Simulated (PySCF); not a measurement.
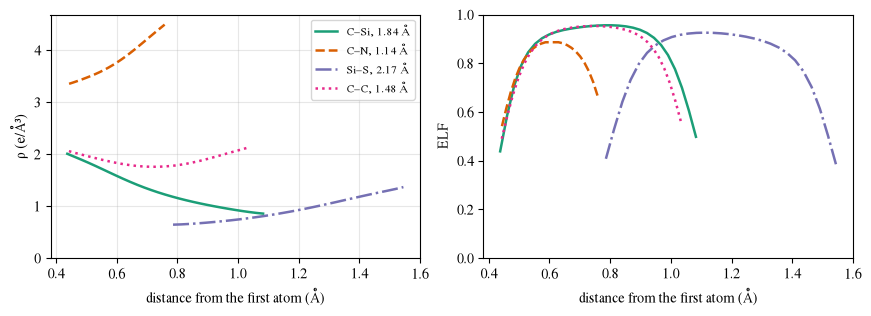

*C₃H₆NSSi (doublet). Total electron density and electron localisation function along straight lines between neighbouring atoms. The curves leave out the atomic cores.*

Geometry: GFN2-xTB.

Level of theory: PySCF, UKS B3LYP, pcH-1 on C H N S Si, non-relativistic, mean-field spin-orbit, GIAO.

The calculation's input:

```
{"job": {"kind": "epr", "basis": "pcH-1"}, "charge": 0, "multiplicity": 2}
C     -1.680882    -0.361816     0.297644
C     -0.678510    -0.138245    -0.763413
Si     1.112172     0.177702    -0.463267
S      1.812332    -1.012982     1.208238
C      1.373416     1.916576     0.178540
N      1.486515     2.986264     0.570095
H     -2.248555    -1.277021     0.106621
H     -1.225511    -0.423445     1.283243
H     -2.413018     0.451825     0.302288
H     -1.063727    -0.115457    -1.772578
H      1.978893    -0.021128    -1.617639
H      1.548075    -2.182959     0.644202
```

Command:

```sh
OMP_NUM_THREADS=1 python probes_run.py task.json out
```

### What kind of bonding do the profiles show?

C–Si (1.84 Å): ρ is about 1 e/Å³ halfway; the ELF peaks at about 0.95 between the atoms; a covalent bond.
C–N (1.14 Å): ρ at the midpoint is about 3.7 e/Å³; the ELF peaks at about 0.90 between the atoms: a short, multiple covalent bond.
Si–S (2.17 Å): ρ at the midpoint is about 0.81 e/Å³; the ELF peaks at about 0.95 between the atoms, as expected for localised, covalent bonding.
C–C (1.48 Å): ρ at the midpoint is about 1.8 e/Å³; the ELF peaks at about 0.95 between the atoms; a covalent bond.

Run time: the PySCF run behind this (12 atoms in its input) took 46 s on one thread of Arm Neoverse V2, with a peak memory of 0.78 GiB. The host was shared, so the time is rough.
